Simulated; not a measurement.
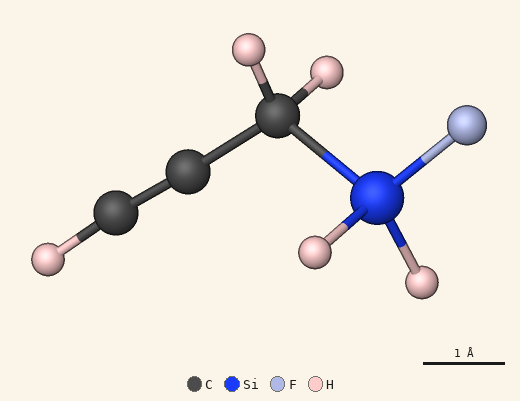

C3H5FSi (coarse preliminary run), before the relaxation. Style: ball-and-stick. Shown from a free direction.

The start comes from a force field.

The calculation used RKS PBE-D4/def2-SVP.

The input:
```yaml
crystal:
  periodic: [false, false, false]
  atoms:
    - {symbol: C, position_ang: [-1.132600, 1.104900, 1.830200]}
    - {symbol: C, position_ang: [-0.457100, 0.429700, 1.185900]}
    - {symbol: C, position_ang: [0.413800, -0.453100, 0.416100]}
    - {symbol: Si, position_ang: [0.373800, -0.297500, -1.426600]}
    - {symbol: F, position_ang: [1.341900, -1.340900, -2.108600]}
    - {symbol: H, position_ang: [-1.825600, 1.800800, 2.381200]}
    - {symbol: H, position_ang: [0.276100, -1.491200, 0.722500]}
    - {symbol: H, position_ang: [1.520900, -0.226400, 0.712900]}
    - {symbol: H, position_ang: [-1.063900, -0.643300, -1.846800]}
    - {symbol: H, position_ang: [0.635800, 1.065800, -1.864000]}
basis:
  gaussian: {orbitals: def2-SVP}
hamiltonian: {xc: pbe, dispersion: d4}
relax: {f_tol: 0.03, max_steps: 200}
```

### Predict the outcome.

The energy falls by 56.9 kJ/mol in 6 accepted moves (7 points after the start). The largest force component goes from 6.2 to 0.011 eV/Å. The line search rejected the trial step at point 4 of the run, counted from 0. The atom that moves furthest after the best rigid fit is H6 (0.21 Å). Largest moves by element: H 0.21 Å, C 0.15 Å, Si 0.12 Å, F 0.12 Å. Among the contacts that change: C1–C2 1.152 → 1.224 Å, Si4–F5 1.578 → 1.643 Å, C3–H8 1.168 → 1.112 Å, C3–Si4 1.850 → 1.899 Å. Among the angles between lasting bonds that change: C2–C3–Si4 117.5° → 107.9°, H9–Si4–H10 107.3° → 111.8°, Si4–C3–H8 104.9° → 109.3°. The run took of the order of 28 core-seconds on a shared host.

The structure at the end:

```xyz
10

C    -1.1718    1.1550    1.6988
C    -0.3776    0.3734    1.1918
C     0.5298   -0.5192    0.4910
Si    0.2735   -0.2649   -1.3737
F     1.2941   -1.2654   -2.1845
H    -1.8638    1.8361    2.1735
H     0.3368   -1.5839    0.7470
H     1.5910   -0.3095    0.7483
H    -1.1337   -0.6219   -1.7460
H     0.6048    1.1491   -1.7433
```

The end point in the same view:

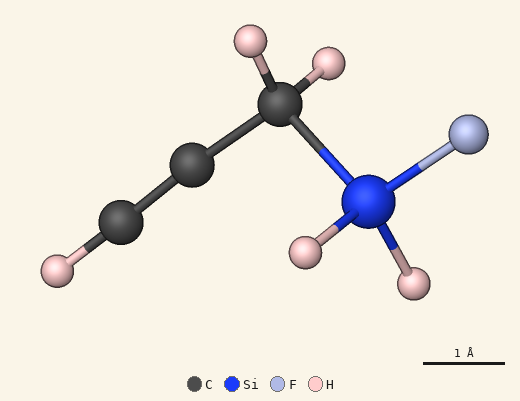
